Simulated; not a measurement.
**Run report: SiH$_{4}$O$_{2}$, energy and gradient calculation**

- system: SiH$_{4}$O$_{2}$, SMILES O[SiH2]O
- method: HF/3-21G, RHF

The geometry comes from this level: PBE0-D4/def2-TZVP.

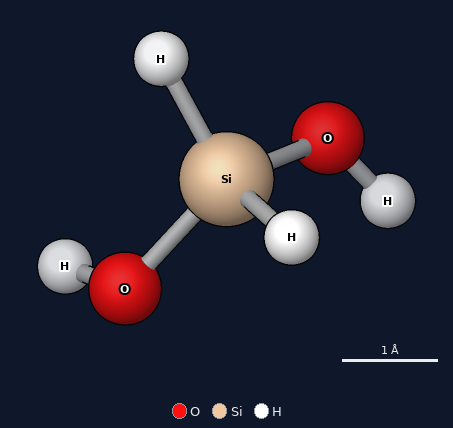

Fig. 1: The input geometry (ball-and-stick view, seen at an oblique angle). Bond lengths as drawn: H–O 0.96 Å, H–Si 1.48 Å and O–Si 1.64 Å.

**Input**
```yaml
crystal:
  periodic: [false, false, false]
  atoms:
    - {symbol: O, position_ang: [-1.385150, -0.243860, -0.354380]}
    - {symbol: Si, position_ang: [0.051410, 0.422210, 0.079240]}
    - {symbol: O, position_ang: [1.274030, -0.668570, 0.183160]}
    - {symbol: H, position_ang: [-1.456660, -0.615580, -1.234790]}
    - {symbol: H, position_ang: [0.526670, 1.393040, -0.933360]}
    - {symbol: H, position_ang: [-0.229300, 1.048860, 1.391580]}
    - {symbol: H, position_ang: [1.219010, -1.336090, 0.868560]}
basis:
  gaussian: {orbitals: 3-21G.json}
hamiltonian: {xc: hf}
accuracy: high
output: {forces: true, orbitals: {seedname: orbitals}}
```

Hardware: 1 thread of Intel Xeon (Sapphire Rapids), 16 GiB of memory available, shared host.

Run as:
```bash
dft run job.yaml --threads 1 --pin off --max-ram 3480MiB --events-out events.jsonl --progress --plain --runs-dir runs
```

**The program's output**
```
Functional definition: HF
  name "HF"
  exchange = exact_x
  correlation = 0
837 factors; integrals over basis functions are off by at most 7.6e-9 eV
mean field evaluation 1: about -11934.2590 eV, gradient 3.9e1 eV
mean field evaluation 2: about -11934.4935 eV, gradient 4.0e1 eV
mean field evaluation 4: about -11937.2713 eV, gradient 1.6e0 eV
mean field evaluation 8: about -11937.2985 eV, gradient 6.5e-2 eV
mean field evaluation 16: about -11937.2986 eV, gradient 4.2e-8 eV
mean field -11937.29856249 eV, -438.6876307798 hartree, gradient 4.2e-8 eV, S^2 0.000000; 0 other end points of the search recorded, 0 dependent functions left out
the calculation of the forces begins
reference -11937.29856249 eV, -438.6876307798 hartree; 17, 17 occupied and 22, 22 virtual orbitals, 837 factors
Total energy: -11937.29856249 eV, -438.6876307798 hartree
Atom 0 at    -1.385150    -0.243860    -0.354380 Å, force    -0.480500    -0.475995    -0.488284 eV/Å
Atom 1 at     0.051410     0.422210     0.079240 Å, force     0.234016     1.919540     0.359907 eV/Å
Atom 2 at     1.274030    -0.668570     0.183160 Å, force     0.335073    -0.715875     0.264123 eV/Å
Atom 3 at    -1.456660    -0.615580    -1.234790 Å, force    -0.552308    -0.270756    -0.236617 eV/Å
Atom 4 at     0.526670     1.393040    -0.933360 Å, force    -0.107512    -0.007651     0.114461 eV/Å
Atom 5 at    -0.229300     1.048860     1.391580 Å, force     0.107641     0.008970    -0.114088 eV/Å
Atom 6 at     1.219010    -1.336090     0.868560 Å, force     0.463590    -0.458234     0.100497 eV/Å
Dipole moment:    -0.024364    -0.200101    -0.037518 e Å
```

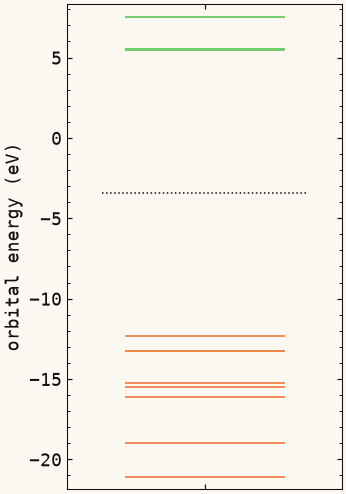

Fig. 2: Orbital energies near the frontier; the dotted line parts filled from empty levels, and levels within 0.02 eV of each other stand side by side. Highest filled −12.35 eV, lowest empty 5.50 eV, 17.85 eV apart.

**Summary**

- outcome: converged
- total energy: −438.687631 hartree
- basis functions: 39
- largest force: 1.967 eV/Å
- SCF solution under orbital rotations: stable
- HOMO: −12.35 eV
- LUMO: 5.50 eV
- dipole moment: 0.98 D
- wall time: 0.89 s
- peak memory: 0.1 GiB
